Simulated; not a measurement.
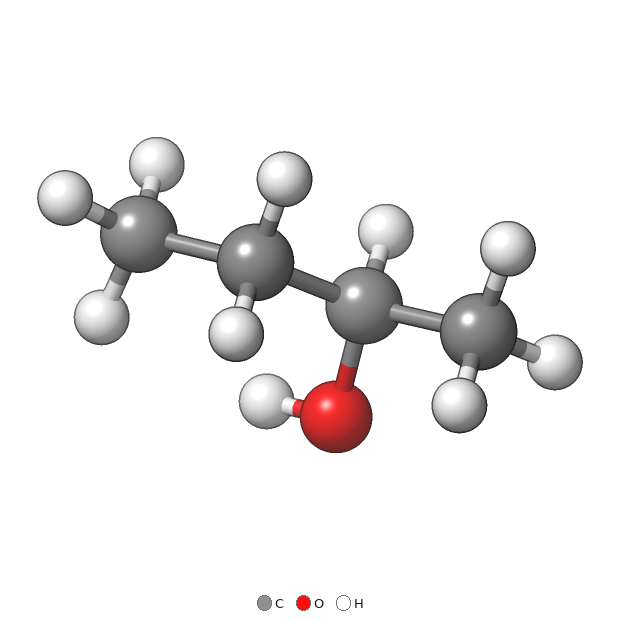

The structure as it stands in the input.

Input:

```yaml
crystal:
  periodic: [false, false, false]
  atoms:
    - {symbol: C, position_ang: [-0.342900, 1.886726, 0.150780]}
    - {symbol: C, position_ang: [0.245160, 0.552328, 0.575978]}
    - {symbol: C, position_ang: [0.030548, -0.561175, -0.439364]}
    - {symbol: C, position_ang: [0.637345, -1.868296, 0.013484]}
    - {symbol: O, position_ang: [-1.348179, -0.811660, -0.663783]}
    - {symbol: H, position_ang: [-0.113496, 2.670412, 0.875656]}
    - {symbol: H, position_ang: [0.055560, 2.205877, -0.817297]}
    - {symbol: H, position_ang: [-1.433208, 1.842835, 0.071256]}
    - {symbol: H, position_ang: [-0.190294, 0.236386, 1.530320]}
    - {symbol: H, position_ang: [1.322776, 0.662311, 0.738948]}
    - {symbol: H, position_ang: [0.504033, -0.258803, -1.388205]}
    - {symbol: H, position_ang: [0.177571, -2.190805, 0.951032]}
    - {symbol: H, position_ang: [1.712494, -1.761302, 0.171851]}
    - {symbol: H, position_ang: [0.470255, -2.645552, -0.733746]}
    - {symbol: H, position_ang: [-1.749667, -0.009984, -1.007508]}
basis:
  gaussian: {orbitals: "6-31G*"}
hamiltonian: {xc: {name: r2SCAN}}
md: {timestep: 1 fs, n_steps: 20, ensemble: nvt_nose_hoover, temperature: 1500, initial_velocities: maxwell_boltzmann, seed: 419}
```

It was started with:

```sh
dft run in.yaml --threads 4 --pin off --events-out ev --progress --plain --max-ram 10444MiB
```

What the program printed (its end):

```
mean field -6352.62501741 eV, -233.4546634261 hartree, gradient 2.7e-5 eV, S^2 0.000000; 1 other end points of the search recorded, 0 dependent functions left out
the calculation of the forces begins
reference -6352.62502466 eV, -233.4546636925 hartree; 21, 21 occupied and 74, 74 virtual orbitals, 1251 factors
md step    20: t =    20.00 fs  T =   600.6 K  F+E_penalty+E_count = -6352.62501741 eV  E_kin = 1.009320 eV  conserved = -6351.63698018 eV  (46 SCF iters)
Total energy: -6352.62502466 eV, -233.4546636925 hartree
Atom 0 at    -0.316737     2.003318     0.185087 Å, force     1.774689     0.322415     2.682347 eV/Å
Atom 1 at     0.162533     0.555493     0.635205 Å, force    -4.135107     0.601411    -1.529595 eV/Å
Atom 2 at     0.066211    -0.556514    -0.444394 Å, force     1.068931     2.475749    -1.666467 eV/Å
Atom 3 at     0.641305    -1.859971    -0.024252 Å, force    -1.312038    -0.621426     0.852454 eV/Å
Atom 4 at    -1.298659    -0.912928    -0.702597 Å, force    -1.081206     1.346082    -0.995396 eV/Å
Atom 5 at     0.509029     2.768461     0.177415 Å, force    -0.767373    -0.662571     0.098079 eV/Å
Atom 6 at    -0.591034     1.829369    -0.757569 Å, force    -0.786816    -0.239442    -4.699434 eV/Å
Atom 7 at    -1.261950     2.474561     0.550530 Å, force     0.822279    -0.664350     0.942180 eV/Å
Atom 8 at    -0.549966     0.256532     1.373011 Å, force    -0.358074    -0.587026     1.125618 eV/Å
Atom 9 at     1.094068     0.468662     1.005036 Å, force     3.592247     0.390997     1.637737 eV/Å
Atom 10 at     0.779836    -0.129465    -1.333544 Å, force    -2.108444    -0.848944     0.887827 eV/Å
Atom 11 at     0.397219    -1.978674     1.015984 Å, force     0.053196    -0.379415     0.913863 eV/Å
Atom 12 at     1.638226    -2.134810    -0.193327 Å, force     1.979015     0.488231    -0.238174 eV/Å
Atom 13 at     0.093766    -2.632732    -0.526244 Å, force    -0.611024    -0.542704    -0.478166 eV/Å
Atom 14 at    -1.938486    -0.144928    -0.907854 Å, force     1.869723    -1.079007     0.467128 eV/Å
Dipole moment:     0.018171     0.242233     0.001184 e Å
```

The run converged.

Timing: a run of the calculation behind this (15 atoms in its input) took 20 s on 4 threads of Intel Xeon 6975P-C. The host was shared, so the time is rough. The program was a development build.
